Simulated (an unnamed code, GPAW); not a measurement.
# Cutoff, mesh and smearing for a 6-layer slab of Mo(110), part 2 of 3

Wanted: a convergence study on the slab a 6-layer slab of Mo(110).

GPAW 26.7.0 and the unnamed code; unnamed-code plane waves; slab in vacuum with a dipole correction, relaxation (the session's first sound run).

So far: Set-up; Relaxation.

### 2. Relaxation (continued)

The valence density, planar mean oscillates, so the rows of the table below give means over windows of 2.19 Å about each position, cut where the curve ends. Its maxima inside the range that stand out by 2 % of the span (Å: e/Å³): 9.0: 1.61, 11.2: 1.61, 13.4: 1.60, 15.7: 1.61, 17.9: 1.60, 20.1: 1.61. Its minima: 10.1: 0.327, 12.4: 0.323, 14.6: 0.316, 16.8: 0.315, 19.1: 0.365.

The valence density, planar mean by z; means over each step:

| z (Å) | valence density, planar mean (e/Å³) |
| --- | --- |
| 3.29 | 6.3e-6 |
| 5.48 | 0.00124 |
| 7.67 | 0.286 |
| 9.86 | 0.888 |
| 12.05 | 0.888 |
| 14.24 | 0.881 |
| 16.43 | 0.878 |
| 18.62 | 0.936 |
| 20.81 | 0.704 |
| 23.00 | 0.00530 |
| 25.19 | 2.9e-5 |

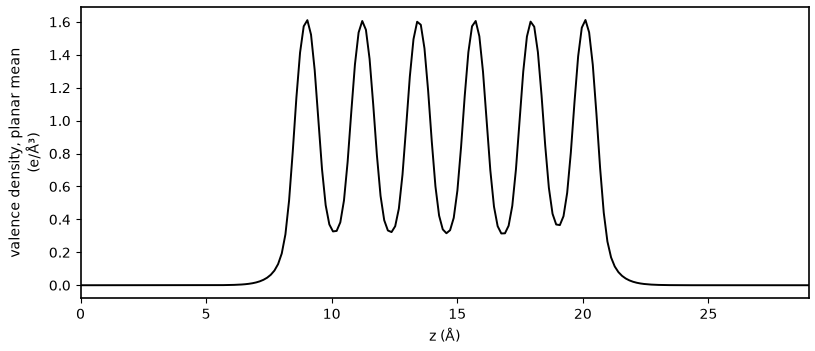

Valence density, planar mean, plotted against z.

The relaxation lowered the energy of the cell by 0.0281 eV.

### 3. The slab's potential

With the geometry fixed, the planar mean of the potential gives the vacuum level on each side.

This step: GPAW, PAW setups; slab in vacuum (GPAW 26.7.0).

Contents of run.py:

```python
import json
import numpy as np
from ase import Atoms
from gpaw import GPAW, PW

slab = Atoms(
    ['Mo', 'Mo', 'Mo', 'Mo', 'Mo', 'Mo'],
    positions=[
        [0.00000, 0.00000, 9.00000],
        [2.22739, 0.00000, 11.22739],
        [0.00000, 0.00000, 13.45477],
        [2.22739, 0.00000, 15.69844],
        [0.00000, 0.00000, 17.95324],
        [2.22739, 0.00000, 20.09170]],
    cell=[[2.22739, -1.575, 0.0], [2.22739, 1.575, 0.0], [0.0, 0.0, 29.13693]],
    pbc=[True, True, False])

slab.calc = GPAW(mode=PW(400), xc='PBE', kpts={'size': (12, 12, 1), 'gamma': True},
                 occupations={'name': 'fermi-dirac', 'width': 0.1}, nbands='140%',
                 convergence={'density': 1e-05}, maxiter=200,
                 poissonsolver={'dipolelayer': 'xy'},
                 symmetry={'tolerance': 1e-3}, txt='slab.txt')
result = {}
energy = slab.get_potential_energy()
fermi = slab.calc.get_fermi_level()
v = slab.calc.get_electrostatic_potential().mean((0, 1)) - fermi
n = slab.calc.get_pseudo_density().mean((0, 1))
L = slab.cell[2, 2]
z = np.arange(len(v)) * L / len(v)
low, high = slab.positions[:, 2].min(), slab.positions[:, 2].max()
below, above = np.interp([low - 6.8, high + 6.8], z, v)
slopes = [np.interp(x, z, np.gradient(v, z)) for x in (low - 6.8, high + 6.8)]
eps = np.array([[slab.calc.get_eigenvalues(k, s) for k in range(len(slab.calc.get_ibz_k_points()))]
                for s in range(slab.calc.get_number_of_spins())]) - fermi
top, bottom = eps[eps < 0].max(), eps[eps > 0].min()
dipole = slab.get_dipole_moment()[2]
print(f'energy {energy:.4f} eV, Fermi level {fermi:.4f} eV, dipole {dipole:.5f} e A')
print(f'potential 6.8 A off the faces, from the Fermi level: lower {below:.4f} eV, upper {above:.4f} eV')
print(f'slope of the potential there: lower {slopes[0]:.5f}, upper {slopes[1]:.5f} eV/A')
print(f'nearest levels on the mesh: {top:.4f} and {bottom:.4f} eV')
print('magnetic moment', round(slab.get_magnetic_moment(), 3))
result.update(energy=energy, fermi=fermi, dipole=dipole, below=below, above=above, slopes=slopes, edges=[top, bottom],
              z=z.tolist(), v=v.tolist(), n=n.tolist(), positions=slab.positions.tolist(),
              forces=slab.get_forces(apply_constraint=False).tolist(), moments=slab.get_magnetic_moments().tolist())
json.dump(result, open('result.json', 'w'))
```

On the command line:

```console
OMP_NUM_THREADS=1 OPENBLAS_NUM_THREADS=1 python run.py
```

Numbers of over 12 decimals in the logs are rounded to 6 here.

Output:

```text
energy -64.9658 eV, Fermi level 3.7844 eV, dipole 0.00390 e A
potential 6.8 A off the faces, from the Fermi level: lower 4.6534 eV, upper 4.5539 eV
slope of the potential there: lower -0.00008, upper 0.00008 eV/A
nearest levels on the mesh: -0.0259 and 0.0162 eV
magnetic moment 0.0
```

This step gave:

- dipole along the normal: 0.003899 e·Å
- levels nearest the Fermi level on the mesh: -0.02593, 0.01621 eV from the Fermi level
- upper work function: 4.554 eV
- lower work function: 4.653 eV

The electrostatic potential energy of an electron (without an applied field's), less the Fermi level, planar mean oscillates, so the rows of the table below give means over windows of 2.21 Å about each position, cut where the curve ends. Its maxima inside the range that stand out by 2 % of the span (Å: eV): 10.1: -2.11, 12.3: -2.26, 14.6: -1.98, 16.8: -1.99, 19.0: -3.00. Its minima: 9.0: -27.9, 11.2: -28.6, 13.5: -28.4, 15.6: -28.3, 17.9: -28.5, 20.1: -28.1.

The electrostatic potential energy of an electron (without an applied field's), less the Fermi level, planar mean by z; means over each step:

| z (Å) | electrostatic potential energy of an electron (without an applied field's), less the Fermi level, planar mean (eV) |
| --- | --- |
| 1.10 | 4.65 |
| 3.31 | 4.65 |
| 5.53 | 4.61 |
| 7.73 | -2.72 |
| 9.95 | -13.3 |
| 12.16 | -13.5 |
| 14.37 | -13.2 |
| 16.57 | -13.1 |
| 18.79 | -14.5 |
| 21.00 | -7.87 |
| 23.21 | 4.45 |
| 25.41 | 4.55 |
| 27.62 | 4.55 |

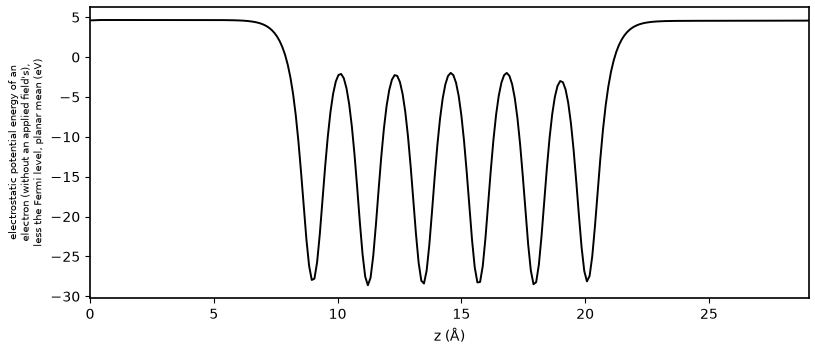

Electrostatic potential energy of an electron (without an applied field's), less the Fermi level, planar mean against z.

The pseudo valence density, planar mean oscillates, so the rows of the table below give means over windows of 2.16 Å about each position, cut where the curve ends. Its maxima inside the range that stand out by 2 % of the span (Å: e/Å³): 9.1: 1.96, 11.2: 1.99, 13.4: 1.94, 15.8: 1.96, 17.9: 1.97, 20.1: 2.00. Its minima: 10.1: 0.321, 12.3: 0.319, 14.7: 0.321, 16.8: 0.307, 19.0: 0.357.

Pseudo valence density, planar mean against z; means over each step:

| z (Å) | pseudo valence density, planar mean (e/Å³) |
| --- | --- |
| 3.24 | 5.6e-6 |
| 5.40 | 0.00103 |
| 7.56 | 0.191 |
| 9.72 | 0.893 |
| 11.88 | 0.896 |
| 14.04 | 0.896 |
| 16.20 | 0.898 |
| 18.36 | 0.926 |
| 20.52 | 0.831 |
| 22.68 | 0.0107 |
| 24.84 | 6.5e-5 |

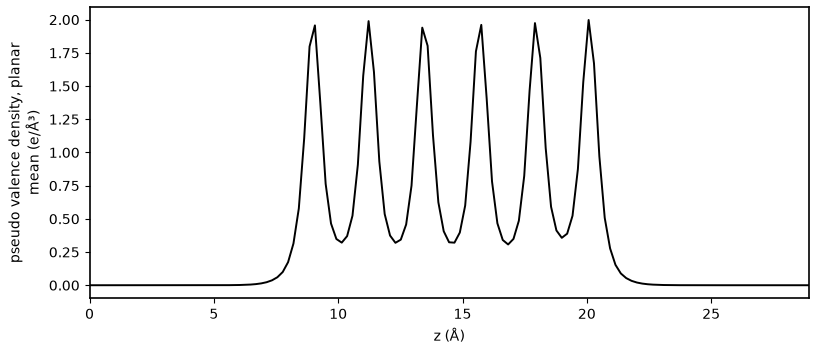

Pseudo valence density, planar mean, plotted against z.

Force by atom:

| atom | x (eV/Å) | y (eV/Å) | z (eV/Å) | size |
| --- | --- | --- | --- | --- |
| Mo1 | 0.000 | 0.000 | 0.551 | 0.551 |
| Mo2 | 0.000 | 0.000 | -0.653 | 0.653 |
| Mo3 | 0.000 | 0.000 | 0.114 | 0.114 |
| Mo4 | 0.000 | 0.000 | -0.001 | 0.001 |
| Mo5 | 0.000 | 0.000 | -0.010 | 0.010 |
| Mo6 | 0.000 | 0.000 | 0.002 | 0.002 |

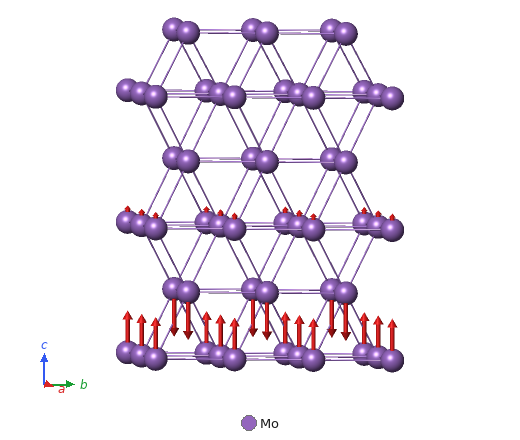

Force as arrows, the longest 0.653 eV/Å. 2×3×1 cells are drawn. Some periodic images of atoms are drawn too.

The potential is flat to 8.3e-5 eV/Å where it is read, so the vacuum is wide enough. The geometry is the other program's minimum; here the largest force on a free atom is 0.010 eV/Å.

### 4. Cutoff 200

The cutoff limits how sharply the smooth valence waves can vary, which tells mostly near the atoms.

Edit run.py of step 3 so:

```diff
@@ -17,3 +17,3 @@
 
-slab.calc = GPAW(mode=PW(400), xc='PBE', kpts={'size': (12, 12, 1), 'gamma': True},
+slab.calc = GPAW(mode=PW(200), xc='PBE', kpts={'size': (12, 12, 1), 'gamma': True},
                  occupations={'name': 'fermi-dirac', 'width': 0.1}, nbands='140%',
```

Output:

```text
energy -59.3816 eV, Fermi level 3.8207 eV, dipole 0.00374 e A
potential 6.8 A off the faces, from the Fermi level: lower 4.6722 eV, upper 4.5708 eV
slope of the potential there: lower -0.00125, upper 0.00082 eV/A
nearest levels on the mesh: -0.0367 and 0.0213 eV
magnetic moment 0.0
```

The run finished. A setting was moved off its sound value on purpose, so it serves as a test and not as the result.

The fault put into the input: a cutoff under that of the base run: the energy of the cell lies 5.6 eV from the base value (ecut = 200).

The two runs compared:

| quantity | this run | sound run | difference |
| --- | --- | --- | --- |
| dipole along the normal (e·Å) | 0.0037441 | 0.0038985 | -1.5e-4 |
| upper work function (eV) | 4.5708 | 4.5539 | 0.0169 |
| lower work function (eV) | 4.6722 | 4.6534 | 0.0188 |

### 5. Cutoff 300

The cutoff limits how sharply the smooth valence waves can vary, which tells mostly near the atoms.

Edit run.py of step 4 so:

```diff
@@ -17,3 +17,3 @@
 
-slab.calc = GPAW(mode=PW(200), xc='PBE', kpts={'size': (12, 12, 1), 'gamma': True},
+slab.calc = GPAW(mode=PW(300), xc='PBE', kpts={'size': (12, 12, 1), 'gamma': True},
                  occupations={'name': 'fermi-dirac', 'width': 0.1}, nbands='140%',
```

Output:

```text
LinAlgError: The leading minor of order 78 of B is not positive definite. The factorization of B could not be completed and no eigenvalues or eigenvectors were computed.
```

The run ended with an error.

The program's message: “LinAlgError: The leading minor of order 78 of B is not positive definite. The factorization of B could not be completed and no eigenvalues or eigenvectors were computed.”

### 6. Cutoff 700: ecut = 700

The cutoff limits how sharply the smooth valence waves can vary, which tells mostly near the atoms.

Edit run.py of step 5 so:

```diff
@@ -17,3 +17,3 @@
 
-slab.calc = GPAW(mode=PW(300), xc='PBE', kpts={'size': (12, 12, 1), 'gamma': True},
+slab.calc = GPAW(mode=PW(700), xc='PBE', kpts={'size': (12, 12, 1), 'gamma': True},
                  occupations={'name': 'fermi-dirac', 'width': 0.1}, nbands='140%',
```

Output:

```text
energy -65.1211 eV, Fermi level 3.7831 eV, dipole 0.00390 e A
potential 6.8 A off the faces, from the Fermi level: lower 4.6534 eV, upper 4.5534 eV
slope of the potential there: lower -0.00007, upper 0.00008 eV/A
nearest levels on the mesh: -0.0256 and 0.0165 eV
magnetic moment 0.0
```

This step gave:

- dipole along the normal: 0.003896 e·Å
- levels nearest the Fermi level on the mesh: -0.02556, 0.01649 eV from the Fermi level
- upper work function: 4.553 eV

The electrostatic potential energy of an electron (without an applied field's), less the Fermi level, planar mean oscillates, so the rows of the table below give means over windows of 2.23 Å about each position, cut where the curve ends. Its maxima inside the range that stand out by 2 % of the span (Å: eV): 10.1: -2.08, 12.3: -2.26, 14.6: -1.98, 16.8: -1.98, 19.0: -2.97. Its minima: 9.1: -27.8, 11.3: -28.6, 13.4: -28.5, 15.6: -28.0, 18.0: -28.6, 20.2: -27.8.

The electrostatic potential energy of an electron (without an applied field's), less the Fermi level, planar mean by z; means over each step:

| z (Å) | electrostatic potential energy of an electron (without an applied field's), less the Fermi level, planar mean (eV) |
| --- | --- |
| 1.11 | 4.65 |
| 3.34 | 4.65 |
| 5.57 | 4.60 |
| 7.80 | -3.77 |
| 10.03 | -13.4 |
| 12.26 | -13.6 |
| 14.49 | -13.3 |
| 16.72 | -13.2 |
| 18.95 | -14.7 |
| 21.18 | -5.28 |
| 23.41 | 4.49 |
| 25.64 | 4.55 |
| 27.87 | 4.56 |

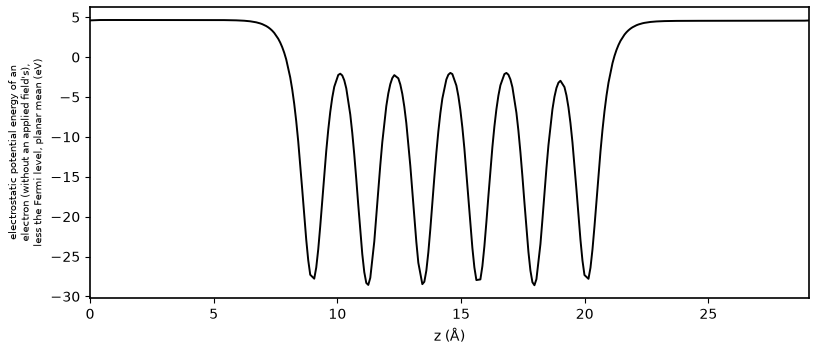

Electrostatic potential energy of an electron (without an applied field's), less the Fermi level, planar mean against z.

The pseudo valence density, planar mean oscillates, so the rows of the table below give means over windows of 2.27 Å about each position, cut where the curve ends. Its maxima inside the range that stand out by 2 % of the span (Å: e/Å³): 9.1: 1.96, 11.2: 1.96, 13.4: 1.99, 15.7: 1.99, 18.0: 1.99, 20.1: 2.00. Its minima: 10.0: 0.325, 12.3: 0.320, 14.6: 0.313, 16.8: 0.307, 19.1: 0.362.

The pseudo valence density, planar mean by z; means over each step:

| z (Å) | pseudo valence density, planar mean (e/Å³) |
| --- | --- |
| 3.41 | 9.2e-6 |
| 5.68 | 0.00211 |
| 7.95 | 0.505 |
| 10.22 | 0.912 |
| 12.49 | 0.912 |
| 14.76 | 0.898 |
| 17.03 | 0.890 |
| 19.30 | 0.961 |
| 21.57 | 0.193 |
| 23.84 | 7.8e-4 |
| 26.11 | 3.3e-6 |

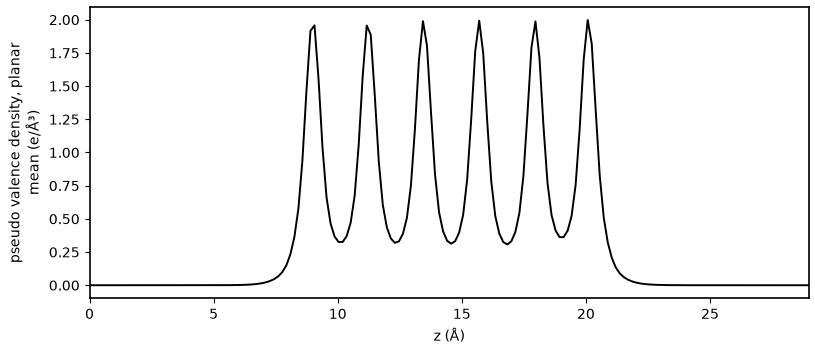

Pseudo valence density, planar mean, plotted against z.

Force by atom:

| atom | x (eV/Å) | y (eV/Å) | z (eV/Å) | size |
| --- | --- | --- | --- | --- |
| Mo1 | 0.000 | 0.000 | 0.554 | 0.554 |
| Mo2 | 0.000 | 0.000 | -0.654 | 0.654 |
| Mo3 | 0.000 | 0.000 | 0.114 | 0.114 |
| Mo4 | 0.000 | 0.000 | -0.002 | 0.002 |
| Mo5 | 0.000 | 0.000 | -0.008 | 0.008 |
| Mo6 | 0.000 | 0.000 | -0.004 | 0.004 |

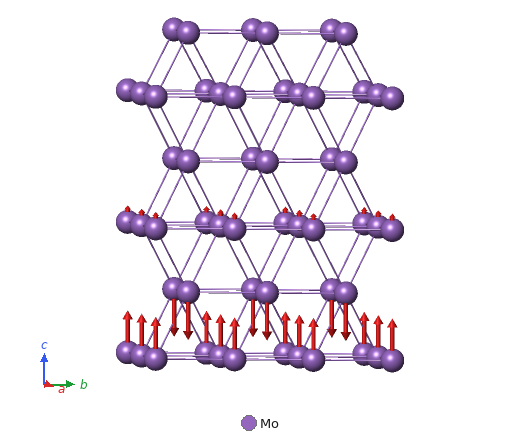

Force as arrows, the longest 0.654 eV/Å. 2×3×1 cells are drawn. Some periodic images of atoms are drawn too.

The upper face's work function is 4.553 eV, against 4.554 eV in the first plane-wave PBE run at this geometry.

### 7. K mesh 4×4

The mesh in the plane samples the bands: a metal's Fermi level needs it dense, and band edges must lie on it.

Edit run.py of step 6 so:

```diff
@@ -17,3 +17,3 @@
 
-slab.calc = GPAW(mode=PW(700), xc='PBE', kpts={'size': (12, 12, 1), 'gamma': True},
+slab.calc = GPAW(mode=PW(400), xc='PBE', kpts={'size': (4, 4, 1), 'gamma': True},
                  occupations={'name': 'fermi-dirac', 'width': 0.1}, nbands='140%',
```

Output:

```text
energy -64.7683 eV, Fermi level 3.8338 eV, dipole 0.00374 e A
potential 6.8 A off the faces, from the Fermi level: lower 4.5203 eV, upper 4.4249 eV
slope of the potential there: lower -0.00008, upper 0.00013 eV/A
nearest levels on the mesh: -0.0399 and 0.0576 eV
magnetic moment 0.0
```

The run finished with changed settings (kpts = [4, 4]); it serves as a test.

Side by side:

| quantity | this run | sound run | difference |
| --- | --- | --- | --- |
| dipole along the normal (e·Å) | 0.0037398 | 0.0038985 | -1.6e-4 |
| upper work function (eV) | 4.4249 | 4.5539 | -0.129 |
| lower work function (eV) | 4.5203 | 4.6534 | -0.133 |

The two runs differ clearly in the lower work function: 4.52 eV against 4.65 eV.

### 8. K mesh 7×7

The mesh in the plane samples the bands: a metal's Fermi level needs it dense, and band edges must lie on it.

Edit run.py of step 7 so:

```diff
@@ -17,3 +17,3 @@
 
-slab.calc = GPAW(mode=PW(400), xc='PBE', kpts={'size': (4, 4, 1), 'gamma': True},
+slab.calc = GPAW(mode=PW(400), xc='PBE', kpts={'size': (7, 7, 1), 'gamma': True},
                  occupations={'name': 'fermi-dirac', 'width': 0.1}, nbands='140%',
```

Output:

```text
energy -64.8653 eV, Fermi level 3.7603 eV, dipole 0.00391 e A
potential 6.8 A off the faces, from the Fermi level: lower 4.7023 eV, upper 4.6022 eV
slope of the potential there: lower -0.00005, upper 0.00013 eV/A
nearest levels on the mesh: -0.0101 and 0.0145 eV
magnetic moment 0.0
```

The run finished with changed settings (kpts = [7, 7]); it serves as a test.

The two runs compared:

| quantity | this run | sound run | difference |
| --- | --- | --- | --- |
| dipole along the normal (e·Å) | 0.0039138 | 0.0038985 | 1.5e-5 |
| upper work function (eV) | 4.6022 | 4.5539 | 0.0484 |
| lower work function (eV) | 4.7023 | 4.6534 | 0.0488 |

The two runs differ clearly in the upper work function: 4.60 eV against 4.55 eV.

### 9. K mesh 18×18: kpts = [18, 18]

The mesh in the plane samples the bands: a metal's Fermi level needs it dense, and band edges must lie on it.

Edit run.py of step 8 so:

```diff
@@ -17,3 +17,3 @@
 
-slab.calc = GPAW(mode=PW(400), xc='PBE', kpts={'size': (7, 7, 1), 'gamma': True},
+slab.calc = GPAW(mode=PW(400), xc='PBE', kpts={'size': (18, 18, 1), 'gamma': True},
                  occupations={'name': 'fermi-dirac', 'width': 0.1}, nbands='140%',
```

Output:

```text
energy -64.9308 eV, Fermi level 3.7861 eV, dipole 0.00405 e A
potential 6.8 A off the faces, from the Fermi level: lower 4.6581 eV, upper 4.5545 eV
slope of the potential there: lower -0.00010, upper 0.00014 eV/A
nearest levels on the mesh: -0.0004 and 0.0035 eV
magnetic moment 0.0
```

Numbers from this step:

- dipole along the normal: 0.004052 e·Å
- levels nearest the Fermi level on the mesh: -3.65e-4, 0.003526 eV from the Fermi level
- upper work function: 4.555 eV
- lower work function: 4.658 eV

The upper face's work function is 4.555 eV, against 4.554 eV in the first plane-wave PBE run at this geometry.

### 10. Scheme Marzari-Vanderbilt, smearing 0.2

Smearing changes the occupations near the Fermi level, and with them the level itself. Smearing helps the SCF of a metal converge, but it blurs occupations at band edges near the Fermi level.

Edit run.py of step 9 so:

```diff
@@ -17,4 +17,4 @@
 
-slab.calc = GPAW(mode=PW(400), xc='PBE', kpts={'size': (18, 18, 1), 'gamma': True},
-                 occupations={'name': 'fermi-dirac', 'width': 0.1}, nbands='140%',
+slab.calc = GPAW(mode=PW(400), xc='PBE', kpts={'size': (12, 12, 1), 'gamma': True},
+                 occupations={'name': 'marzari-vanderbilt', 'width': 0.2}, nbands='140%',
                  convergence={'density': 1e-05}, maxiter=200,
```

Output:

```text
energy -64.9704 eV, Fermi level 3.7827 eV, dipole 0.00408 e A
potential 6.8 A off the faces, from the Fermi level: lower 4.6588 eV, upper 4.5547 eV
slope of the potential there: lower -0.00008, upper 0.00012 eV/A
nearest levels on the mesh: -0.0281 and 0.0132 eV
magnetic moment 0.0
```

This step gave:

- dipole along the normal: 0.004077 e·Å
- levels nearest the Fermi level on the mesh: -0.02813, 0.01322 eV from the Fermi level
- lower work function: 4.659 eV

The upper face's work function is 4.555 eV, against 4.554 eV in the first plane-wave PBE run at this geometry.

[end of part 2 of 3]

[Logs are printed without paths, hosts, clocks, repeated set-up lines and the standing remarks that a program may print on its own settings, such as how far it seeks lower states.]

[Hosts, paths, dates, database ids (printed as entryN), source tags and the programs' standing remarks are cut or masked in the printed files.]
